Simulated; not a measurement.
## 1 ML Cr on Pd(111), fcc site, 3 substrate layers: which magnetic order is lowest

Aim: find out whether 1 ML Cr on Pd(111), fcc site, 3 substrate layers carries moments, and which collinear order costs least.

Method: PBE; plane-wave spin-polarised DFT, collinear, PAW, relaxation of atoms; PAW set soft_1.

## Step 1: Set-up

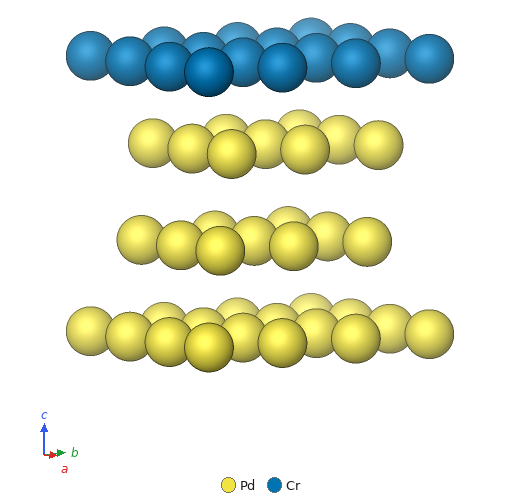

The cell as given, from the side, with the c axis up (palladium yellow, chromium blue). 3×3×1 cells are drawn. Some periodic images of atoms are drawn too.

The cell holds 4 atoms: 3 Pd and 1 Cr. Its edges and angles: a = 2.753 Å, b = 2.753 Å, c = 20.624 Å, α = 90.0°, β = 90.0°, γ = 120.0°. pseudomorphic film on a typed substrate lattice, hard-sphere layer spacings, unrelaxed, 14 A of vacuum. Vacuum lies along c.

## Step 2: Coarse relaxation

The atoms that the input leaves free are moved downhill until their forces fall under the threshold; the cell stays fixed.

File input.yaml:

```yaml
crystal:
  lattice:
    - [2.752767, 0.0, 0.0]
    - [-1.376383, 2.383966, 0.0]
    - [0.0, 0.0, 20.623738]
  atoms:
    - { symbol: Pd, position: [0.0, 0.0, 0.339415] }
    - { symbol: Pd, position: [0.666667, 0.333333, 0.448397] }
    - { symbol: Pd, position: [0.333333, 0.666667, 0.55738] }
    - { symbol: Cr, position: [0.0, 0.0, 0.660585], spin: 2.5 }
magnetization:
  spin_polarized: true
kpoints:
  mp_grid: { grid: [10, 10, 1] }
hamiltonian:
  xc: pbe
  pseudopotentials: { kind: paw, paw: { folder: soft_1 } }
scf:
  occupations: { method: fermi_dirac, width: 0.1 }
  lower_state_search: "off"
relax:
  adjacent_minimum: "off"
  f_tol: 0.05
  max_steps: 40
```

The run is started by

```sh
$ dft run input.yaml --threads 4 --pin off --max-ram 8192MiB --backend cpu --events-out ev --progress --plain --runs-dir out
```

Numbers of over 12 decimals in the logs are rounded to 6 here.

Output:

```text
Warning: the atoms were moved onto the symmetric positions of the space group found under crystal.symmetry.tolerance 1.0e-5 (fractional; no operation is sought that the atoms, as they stand in a round, miss by more than twice it, and no atom is moved by as much as it), and the run uses the moved positions. Before a round's move an operation carried an atom to 2.75e-6 Å from where it should land, the largest such dist [...]
Engine: dft, aarch64-unknown-linux-gnu
Pseudopotentials: kind: paw
Pseudopotential: Pd, paw, valence charge 18, recommended cutoff 420 eV (normal), soft_1/Pd.paw
Pseudopotential: Cr, paw, valence charge 14, recommended cutoff 420 eV (normal), soft_1/Cr.paw
Functional definition: PBE
  parameter kappa = 0.804
  parameter beta = 0.066725
  exchange = pbe_x(kappa = kappa, mu = beta*pi^2/3)
  correlation = pbe_c(beta = beta)
Crystal: 4 atoms, lattice volume = 135.343 Å³
Basis set: ecut = 420 eV, 2643 PW (Γ), exchange–correlation on 40×40×288 points (8 copies of the dense FFT grid, shifted against one another)
Bands: 43, of which v1, the nominal top of the filled ones, is band 34 counted from 1 (33 counted from 0)
Symmetry: 6 space group operations
Space group: P3m1 (ITA 156), of the structure as read, at distance tolerance 5.1e-5 Å
Magnetic group: BNS 156.49 (UNI 1279), of the structure as read, at distance tolerance 5.1e-5 Å
k-points: 14 of 100 (time reversal used)
Non-local potential: Pd, projectors of the file, l = 0: 2, l = 1: 2, l = 2: 2, l = 3: 1
Non-local potential: Cr, projectors of the file, l = 0: 3, l = 1: 2, l = 2: 3, l = 3: 1
PAW form: soft (Blöchl's): semilocal exchange-correlation on the pseudo side does not see the compensation charge
PAW one-centre angular grid: Pd, 590 points (default); XC on 64 Gauss nodes
PAW one-centre angular grid: Cr, 590 points (default); XC on 64 Gauss nodes
Initial density: superposition of atomic densities (neutral atoms: chi_scale 0, normalization atom)
Starting moments: Σ|m| = 2.5 μB on 1 of 4 sites
Initial wavefunctions: pseudopotential atomic-orbital guess
Functional: x = pbe(κ = 0.804, μ = 0.219515), c = pbe(β = 0.066725)
SCF iter   1: F=—  HF=-24301.072164 eV  |F-HF|=—  |Δ(HF+E_count)|=         —  Δρ=9.27e-2 (↑8.22e-2 ↓9.27e-2)  dr2=2.83e2  dr2_m=2.30e-1  M=2.183 μB ∫|m|=2.358 μB  β_m=0.30  ethr=3.10e-3  ⟨swp⟩=7.9  Hψ=4951  notcnv=0
preconditioner: auto → LDOS  [metal: Δε(μ)=0.026 eV  Ē_g=5.647 eV  σ=0.100 eV  W_gap=0.06  n_scr=14 (ndim 8)  ℏωp=19.2 eV  f_vac=0.517  D(μ)=6.80/eV (n_scr^D=72)]
spin=Collinear: LDOS preconditioning applied to the charge; magnetization (m = ρ↑ − ρ↓) channel mixes plain (no charge-response kernel on spin).
SCF iter   2: F=—  HF=-24295.686974 eV  |F-HF|=—  |Δ(HF+E_count)|=    5.39e0  Δρ=5.59e-2 (↑5.46e-2 ↓5.59e-2)  dr2=1.18e2  dr2_m=4.53e-2  M=2.251 μB ∫|m|=2.500 μB  β_m=1.00  ethr=3.10e-3  ⟨swp⟩=2.7  Hψ=2558  notcnv=0  defer=15
SCF iter   3: F=—  HF=-24294.536896 eV  |F-HF|=—  |Δ(HF+E_count)|=    1.15e0  Δρ=1.67e-2 (↑1.64e-2 ↓1.67e-2)  dr2=5.55e0  dr2_m=1.03e-1  M=2.546 μB ∫|m|=2.796 μB  β_m=1.00  ethr=3.10e-3  ⟨swp⟩=2.6  Hψ=2137  notcnv=0  defer=14
SCF iter   4: F=—  HF=-24294.431475 eV  |F-HF|=—  |Δ(HF+E_count)|=   1.05e-1  Δρ=8.85e-3 (↑8.85e-3 ↓5.93e-3)  dr2=3.97e-1  dr2_m=1.79e-2  M=2.746 μB ∫|m|=3.069 μB  β_m=1.00  ethr=3.10e-3  ⟨swp⟩=2.1  Hψ=1703  notcnv=0  defer=19
SCF iter   5: F=—  HF=-24294.430909 eV  |F-HF|=—  |Δ(HF+E_count)|=   5.67e-4  Δρ=2.74e-3 (↑2.52e-3 ↓2.74e-3)  dr2=1.17e-1  dr2_m=1.07e-3  M=2.797 μB ∫|m|=3.141 μB  β_m=0.30  ethr=5.84e-4  ⟨swp⟩=2.2  Hψ=1652  notcnv=0  defer=20
Mixer restart at iter 5: flushing history
spin-set hold released at iteration 5 (site moments contracting): the magnetisation degrees of freedom join the quasi-Newton model from the next iteration; the mixer history was flushed
SCF iter   6: F=—  HF=-24294.436800 eV  |F-HF|=—  |Δ(HF+E_count)|=   5.89e-3  Δρ=2.08e-3 (↑1.70e-3 ↓2.08e-3)  dr2=1.79e-2  dr2_m=3.08e-3  M=2.834 μB ∫|m|=3.194 μB  β_m=0.65  ethr=1.72e-4  ⟨swp⟩=1.8  Hψ=1415  notcnv=0  defer=20
SCF iter   7: F=—  HF=-24294.447070 eV  |F-HF|=—  |Δ(HF+E_count)|=   1.03e-2  Δρ=3.52e-3 (↑3.52e-3 ↓1.16e-3)  dr2=4.51e-2  dr2_m=6.29e-3  M=2.904 μB ∫|m|=3.302 μB  β_m=0.53  ethr=2.64e-5  ⟨swp⟩=2.0  Hψ=1652  notcnv=0  defer=20
SCF iter   8: F=—  HF=-24294.450691 eV  |F-HF|=—  |Δ(HF+E_count)|=   3.62e-3  Δρ=2.28e-3 (↑2.28e-3 ↓4.51e-4)  dr2=2.82e-2  dr2_m=1.77e-3  M=2.955 μB ∫|m|=3.395 μB  β_m=0.57  ethr=2.64e-5  ⟨swp⟩=1.7  Hψ=1265  notcnv=0  defer=21
SCF iter   9: F=—  HF=-24294.450890 eV  |F-HF|=—  |Δ(HF+E_count)|=   1.99e-4  Δρ=4.76e-4 (↑4.76e-4 ↓2.58e-4)  dr2=2.29e-3  dr2_m=6.49e-5  M=2.969 μB ∫|m|=3.434 μB  β_m=0.65  ethr=2.64e-5  ⟨swp⟩=1.1  Hψ=1195  notcnv=0  defer=21
SCF iter  10: F=—  HF=-24294.451023 eV  |F-HF|=—  |Δ(HF+E_count)|=   1.33e-4  Δρ=1.64e-4 (↑1.64e-4 ↓1.47e-4)  dr2=7.83e-5  dr2_m=2.54e-5  M=2.967 μB ∫|m|=3.445 μB  β_m=0.82  ethr=3.37e-6  ⟨swp⟩=1.8  Hψ=1474  notcnv=0  defer=21
SCF iter  11: F=-24294.451047 eV  HF=-24294.451072 eV  |F-HF|=2.50e-5  |Δ(HF+E_count)|=   4.84e-5  Δρ=6.28e-5 (↑5.96e-5 ↓6.28e-5)  dr2=2.82e-5  dr2_m=3.56e-6  M=2.964 μB ∫|m|=3.454 μB  ethr=9.19e-8  ⟨swp⟩=4.6  Hψ=3865  notcnv=0
SCF 1 converged in 11 iterations: F = -24294.451047 eV  dr2 = 2.82e-5
[...]
relax step   1: F+E_penalty+E_count = -24294.45104656 eV  Δ(F+E_penalty+E_count) = +0.000e0 eV  max|allowed force component| = 5.369e-1 eV/Å  Δτ_max = 0.0000 Å  (11 SCF iters, dr2 threshold 6.25e-5 eV, accepted)
[...]
relax step   2: F+E_penalty+E_count = -24294.47953365 eV  Δ(F+E_penalty+E_count) = -2.849e-2 eV  max|allowed force component| = 1.657e-1 eV/Å  Δτ_max = 0.1434 Å  (10 SCF iters, dr2 threshold 1.80e-5 eV, accepted)
[...]
relax step   3: F+E_penalty+E_count = -24294.48583811 eV  Δ(F+E_penalty+E_count) = -6.304e-3 eV  max|allowed force component| = 3.422e-2 eV/Å  Δτ_max = 0.0537 Å  (13 SCF iters, accepted)
SCF converged after 13 iterations
Magnetization: 2.9963 μB (35.4981 up, 32.5019 down)
Absolute magnetization: 3.4001 μB (∫|ρ↑−ρ↓|, with the PAW one-centre terms)
Spin contamination: 0.3811 ħ² per cell (⟨S²⟩ above its minimum at these occupations)
Per-site moments (μB) at R_I (Å): [(-0.058264, 1.135516), (-0.107770, 1.135516), (0.051606, 1.090387), (2.678229, 1.090387)]
Free energy (F): -24294.485838 eV
Harris-Foulkes:  -24294.485838 eV  (|F-HF|=2.68e-8)
Internal energy: -24294.258127 eV  (E = F + TS)
E sigma→0 (E₀):  -24294.371982 eV
Entropy (-TS):   -0.227712 eV (-56.928 meV/atom)
Fermi energy:    5.428103 eV
--- Per-component energies (eV) ---
  E_band       = -1515.592775
  E_kinetic    = 1644.469933
  E_local      = -80985.040629  (includes V_loc(G=0)·N_el)
  E_nonlocal   = 1159.836260
  E_hartree    = 39444.856149
  E_xc         = -527.920441
  E_vxc        = -668.154579  (∫ρ·V_xc dr)
  E_paw        = -12655.470603  (= ΣΔE_a)
  E_vpaw       = -1556.421491  (= ΣTr[D̂ρ^β])
  E_aug_tail   = 0.001590  (compensation charges beyond the density's cutoff)
  E_ewald      = 27625.009615
  E_smearing   = -0.227712  (= −TS)
  E_closure    = -0.000000  (closes the sum)
  Σ components = -24294.485838   (vs F -24294.485838, Δ=0.00e0)
--- Forces (eV/Å), atoms counted from 1 ---
  atom   1  Pd    -0.00000000    -0.00000000    -0.01608922
  atom   2  Pd    -0.00000000     0.00000000    -0.00779009
  atom   3  Pd     0.00000000     0.00000000     0.03421596
  atom   4  Cr     0.00000000     0.00000000    -0.01035819
  max |Σ_I F_I| component: 2.16e-5 eV/Å
--- Relaxed structure (3 steps of the walk, 3 accepted, 0 SCFs on fresh bases) ---
  F+E_penalty+E_count = -24294.48583811 eV   max|allowed force component| = 3.422e-2 eV/Å
  atoms:
    - { symbol: Pd, position: [-6.967014584923936e-19, 6.967012054011009e-19, 0.335063] }
    - { symbol: Pd, position: [0.666667, 0.333333, 0.447136] }
    - { symbol: Pd, position: [0.333333, 0.666667, 0.560581] }
    - { symbol: Cr, position: [3.8620821819969893e-19, -3.8620807790153054e-19, 0.662998] }
```

Run time: 14 s. Hardware: 4 threads of Arm Neoverse V1, shared host; peak memory 0.48 GiB; 50 s of CPU time.

Step by step:

| step | energy less that of the first step (eV) | largest force component (eV/Å) |
| --- | --- | --- |
| 1 | 0.0000 | 0.5369 |
| 2 | -0.0285 | 0.1657 |
| 3 | -0.0348 | 0.0342 |

Forces are held to the 6 operations that the run works with; a distortion that breaks them can't arise in this run.

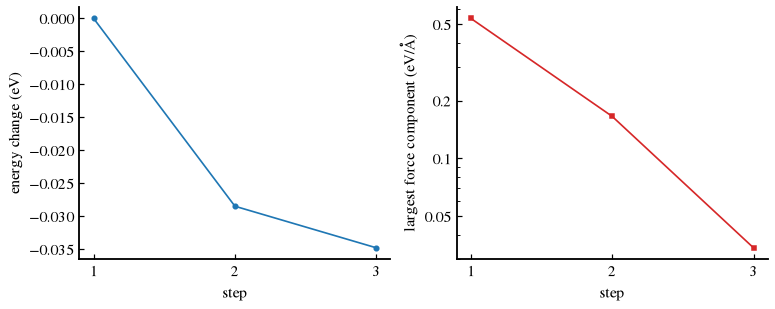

Energy and largest force along the relaxation.

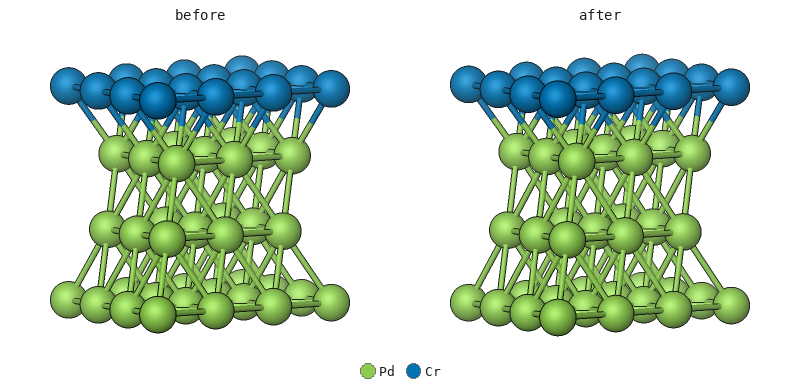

The structure before and after the relaxation, drawn at the same scale.

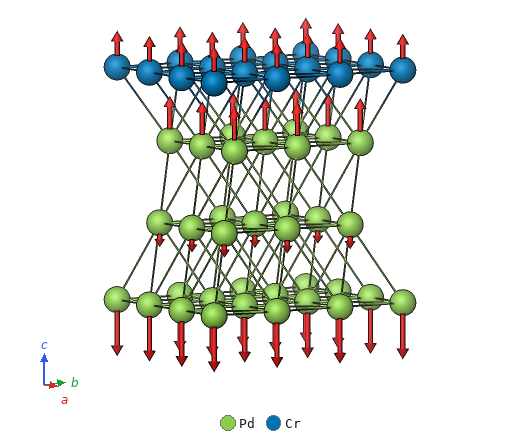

Displacements in the relaxation, exaggerated; the longest in the cell stands for 0.09 Å. 3×3×1 cells are drawn. Some periodic images of atoms are drawn too.

The atoms that moved most (Å):

| atom | dx | dy | dz | length |
| --- | --- | --- | --- | --- |
| Pd1 | 0.000 | 0.000 | -0.090 | 0.090 |
| Pd3 | 0.000 | 0.000 | 0.066 | 0.066 |
| Cr4 | 0.000 | 0.000 | 0.050 | 0.050 |
| Pd2 | 0.000 | 0.000 | -0.026 | 0.026 |

The relaxation ends 8.7 meV an atom lower, with a largest force component of 0.034 eV/Å.

## Step 3: Relaxing the structure

Starting from the last geometry, the atoms are relaxed further.

input.yaml, the sections that differ from step 2:

```yaml
crystal:
  lattice:
    - [2.75276691, -2.9e-07, 0.0]
    - [-1.37638321, 2.38396622, 0.0]
    - [0.0, 0.0, 20.623738]
  atoms:
    - { symbol: Pd, position: [0.0, 0.0, 0.33506268] }
    - { symbol: Pd, position: [0.66666667, 0.33333333, 0.44713568] }
    - { symbol: Pd, position: [0.33333333, 0.66666667, 0.56058098] }
    - { symbol: Cr, position: [0.0, 0.0, 0.66299765], spin: 2.5 }
kpoints:
  mp_grid: { grid: [14, 14, 1] }
relax:
  adjacent_minimum: "off"
  f_tol: 0.01
  max_steps: 60
# magnetization, hamiltonian, scf: as in step 2
```

Output:

```text
[...]
Crystal: 4 atoms, lattice volume = 135.343 Å³
Basis set: ecut = 420 eV, 2643 PW (Γ), exchange–correlation on 40×40×288 points (8 copies of the dense FFT grid, shifted against one another)
Bands: 43, of which v1, the nominal top of the filled ones, is band 34 counted from 1 (33 counted from 0)
Symmetry: 6 space group operations
[...]
k-points: 24 of 196 (time reversal used)
[...]
Starting moments: Σ|m| = 2.5 μB on 1 of 4 sites
[...]
SCF iter   1: F=—  HF=-24301.022663 eV  |F-HF|=—  |Δ(HF+E_count)|=         —  Δρ=9.18e-2 (↑8.11e-2 ↓9.18e-2)  dr2=2.75e2  dr2_m=2.37e-1  M=2.196 μB ∫|m|=2.368 μB  β_m=0.30  ethr=3.10e-3  ⟨swp⟩=7.8  Hψ=8444  notcnv=0
[...]
SCF iter  15: F=-24294.473197 eV  HF=-24294.473198 eV  |F-HF|=1.45e-6  |Δ(HF+E_count)|=   5.21e-7  Δρ=1.56e-5 (↑1.56e-5 ↓8.17e-6)  dr2=1.71e-6  dr2_m=9.40e-8  M=2.949 μB ∫|m|=3.460 μB  ethr=3.68e-9  ⟨swp⟩=4.6  Hψ=6557  notcnv=0
SCF 1 converged in 15 iterations: F = -24294.473197 eV  dr2 = 1.71e-6
[...]
relax step   1: F+E_penalty+E_count = -24294.47319671 eV  Δ(F+E_penalty+E_count) = +0.000e0 eV  max|allowed force component| = 2.270e-2 eV/Å  Δτ_max = 0.0000 Å  (15 SCF iters, dr2 threshold 2.50e-6 eV, accepted)
[...]
relax step   2: F+E_penalty+E_count = -24294.47322896 eV  Δ(F+E_penalty+E_count) = -3.225e-5 eV  max|allowed force component| = 1.186e-2 eV/Å  Δτ_max = 0.0077 Å  (9 SCF iters, accepted)
[...]
relax step   3: F+E_penalty+E_count = -24294.47326409 eV  Δ(F+E_penalty+E_count) = -3.513e-5 eV  max|allowed force component| = 3.880e-4 eV/Å  Δτ_max = 0.0035 Å  (7 SCF iters, accepted)
SCF converged after 7 iterations
Magnetization: 2.9496 μB (35.4748 up, 32.5252 down)
Absolute magnetization: 3.4663 μB (∫|ρ↑−ρ↓|, with the PAW one-centre terms)
[...]
Per-site moments (μB) at R_I (Å): [(-0.077921, 1.135516), (-0.142199, 1.135516), (0.043830, 1.089987), (2.688764, 1.089987)]
Free energy (F): -24294.473264 eV
[...]
Internal energy: -24294.239112 eV  (E = F + TS)
E sigma→0 (E₀):  -24294.356188 eV
Entropy (-TS):   -0.234152 eV (-58.538 meV/atom)
Fermi energy:    5.430717 eV
[...]
--- Forces (eV/Å), atoms counted from 1 ---
  atom   1  Pd     0.00000000    -0.00000000     0.00019972
  atom   2  Pd    -0.00000000    -0.00000000    -0.00040082
  atom   3  Pd     0.00000000     0.00000000     0.00032682
  atom   4  Cr     0.00000000     0.00000000    -0.00017695
  max |Σ_I F_I| component: 5.12e-5 eV/Å
--- Relaxed structure (3 steps of the walk, 3 accepted, 0 SCFs on fresh bases) ---
  F+E_penalty+E_count = -24294.47326409 eV   max|allowed force component| = 3.880e-4 eV/Å
  atoms:
    - { symbol: Pd, position: [0, 0, 0.334858] }
    - { symbol: Pd, position: [0.666667, 0.333333, 0.447083] }
    - { symbol: Pd, position: [0.333333, 0.666667, 0.560739] }
    - { symbol: Cr, position: [0, 0, 0.663097] }
```

Wall time 19 s (4 threads); peak memory 0.54 GiB; 74 s of CPU time.

Hardly anything moved in the relaxation; the energy changed by under 0.2 meV an atom.

(Part 1 of 2 ends here.)

[Logs and program files are shortened in this print: banners, set-up blocks, solver, clock and traceback lines can be left out without a mark of their own.]

[Logs are printed without paths, hosts, clocks, repeated set-up lines and the standing remarks that a program may print on its own settings, such as how far it seeks lower states.]

[Hosts, paths, dates, database ids (printed as entryN), source tags and the programs' standing remarks are cut or masked in the printed files.]

[Where a cell is said to come from a database of computed structures, the database is the Materials Project.]
